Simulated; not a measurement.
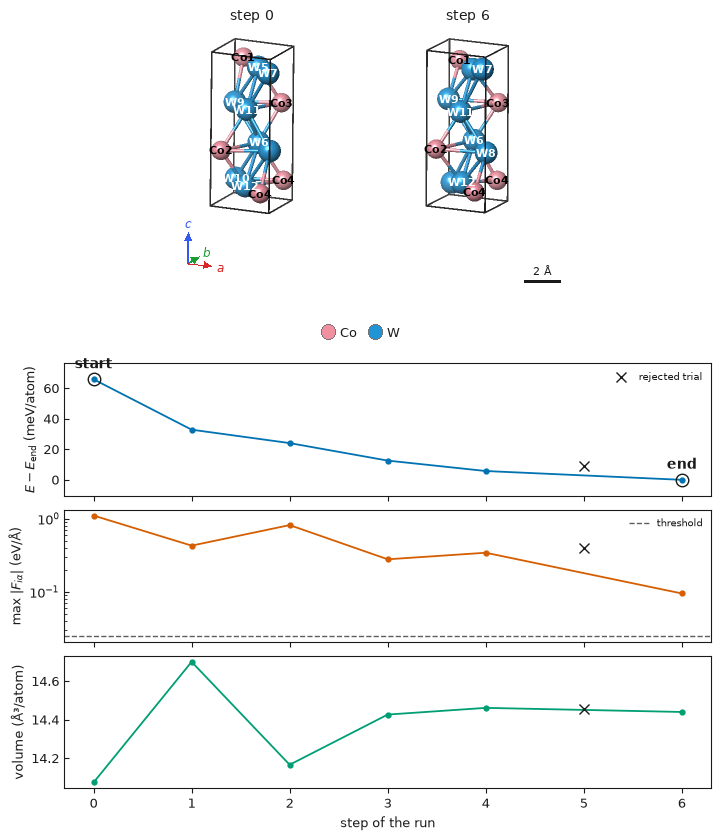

First and last geometry of a relaxation of solid CoW2 (a generated structure, set up in P1) (coarse preliminary run), with the history of the run. A ball-and-stick model of the cell of the calculation, seen slightly off an axis.

Level of theory: DFT PBE, scalar-relativistic, plane waves, PAW.

The input:
```yaml
crystal:
  lattice:
    - [0.0439299525, 4.5216155371, -0.0016296196]
    - [4.2467485547, -2.2198461338, -0.0865716788]
    - [0.1803003524, 0.0031351265, -8.7548929584]
  atoms:
    - { symbol: Co, position: [0.1536816056, -0.019221344, 0.8897994342] }
    - { symbol: Co, position: [0.1672393467, 0.0152305301, 0.3674274059] }
    - { symbol: Co, position: [0.808806006, -0.0168886597, 0.6255947733] }
    - { symbol: Co, position: [0.84791625, 0.0036678516, 0.120865647] }
    - { symbol: W, position: [0.5276745953, 0.6795930091, 0.8701162384] }
    - { symbol: W, position: [0.5413871304, 0.6929262751, 0.3786963498] }
    - { symbol: W, position: [0.8412420583, 0.3084808358, 0.8753098308] }
    - { symbol: W, position: [0.8715654789, 0.3273490049, 0.3708766048] }
    - { symbol: W, position: [0.135184171, 0.6782670252, 0.6252277261] }
    - { symbol: W, position: [0.1593256358, 0.6874206843, 0.1296681268] }
    - { symbol: W, position: [0.4771743271, 0.3300653949, 0.6213589675] }
    - { symbol: W, position: [0.4688033948, 0.3131093927, 0.1250588954] }
basis:
  ecutwfc: 420
kpoints:
  mp_grid: { grid: [6, 6, 4] }
hamiltonian:
  xc: pbe
scf:
  occupations: { method: gaussian, width: 0.2 }
  lower_state_search: "off"
output:
  forces: true
  stress: true
  eigenvalues: true
relax:
  adjacent_minimum: "off"
  f_tol: 0.025
  max_steps: 60
  cell: { stress_tol: 0.25 }
```

Launched with:
```bash
dft run input.yaml --threads 4 --pin off --max-ram 8192MiB --backend cpu --events-out ev --progress --plain --runs-dir out
```

Q: Read the history and describe the run.

A: The run was cut off at its time limit before the relaxation converged, so the last structure is only a point on the way. The largest move relative to the cell is that of W12, 0.25 Å along [0 2 1]. Largest moves by element: W 0.25 Å, Co 0.18 Å. The drawn cell changes as follows: a 4.522 → 4.581 Å (+1.3 %), b 4.793 → 4.849 Å (+1.2 %), c 8.757 → 8.874 Å (+1.3 %), α 87.9° → 90.6°, β 89.9° → 88.6°, γ 117.0° → 118.4°; the volume changes by +2.6 %. Near-neighbour distances that change, for instance: W6–W10 2.777 → 3.106 Å, W7–W11 2.795 → 3.108 Å, Co1–W12 2.644 → 2.891 Å, Co3–W11 2.791 → 3.035 Å. Within 0.06 Å the space group is P1 at the start and C2/c at the end; at a tighter tolerance it can be lower. Over 5 accepted moves (6 points after the start) the energy falls by 65.9 meV per atom. Largest force component: 1.1 eV/Å at the start, 0.096 eV/Å at the end. Pressure: 7.87 GPa at the start and −0.32 GPa at the end. The line search rejected the trial step at point 5 of the run, counted from 0. The run took 9.7 min on 4 threads of Intel(R) Xeon(R) Processor @ 2.50GHz (Skylake/Cascade Lake), on a shared host, peak memory 1.4 GiB.

| step | E − E(0), meV/atom | largest force component, eV/Å | pressure, GPa | volume, Å³/atom | note |
| --- | --- | --- | --- | --- | --- |
| 0 | 0.00 | 1.1069 | 7.87 | 14.075 |  |
| 1 | -33.00 | 0.4300 | -4.86 | 14.700 |  |
| 2 | -41.80 | 0.8200 | 5.84 | 14.166 |  |
| 3 | -53.27 | 0.2799 | -0.39 | 14.427 |  |
| 4 | -60.10 | 0.3439 | -1.00 | 14.462 |  |
| 5 | -57.12 | 0.3962 | 0.35 | 14.456 | rejected |
| 6 | -65.88 | 0.0956 | -0.32 | 14.440 |  |

Limits of the set-up: an element that often carries a moment was run without spin polarisation.
